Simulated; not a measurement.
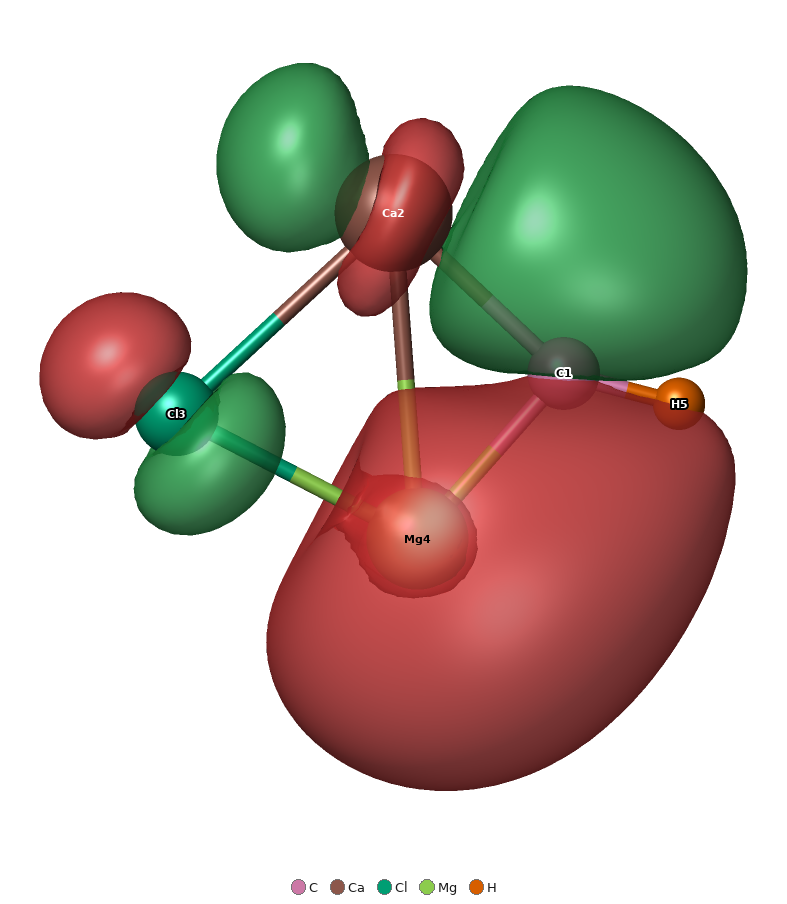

CHCaClMg. The HOMO−1 at ±0.05 Å⁻³ᐟ² (green and red are the two phases), seen across its widest extent.

Geometry: B3LYP/6-31G*.

All numbers below come from an electronic-structure code, isolated molecule in a Gaussian basis; Kohn-Sham density functional theory, functional PBE0.

```yaml
atoms:
  - { symbol: C, position_ang: [0.0892, 0.9144, 0.4572] }
  - { symbol: Ca, position_ang: [-0.2890, -1.1650, 0.8527] }
  - { symbol: Cl, position_ang: [-1.4341, -1.6162, -1.5709] }
  - { symbol: Mg, position_ang: [-0.7317, 0.7731, -1.3910] }
  - { symbol: H, position_ang: [0.4739, 1.8983, 0.7553] }
```

### What is the character of this orbital?

By Hirshfeld shares it lies mainly on C1 (about 45 %), Mg4 (about 30 %) and Ca2 (about 15 %); it is symmetric in the molecular plane (an in-plane orbital: σ, lone-pair or in-plane π type). Its energy is −4.65 eV.

Timing: the run behind this (5 atoms in its input) needed 11 s of wall time on 2 threads of Intel Xeon at 2.5 GHz (Skylake/Cascade Lake). The host was shared with other jobs. The program was a development build.
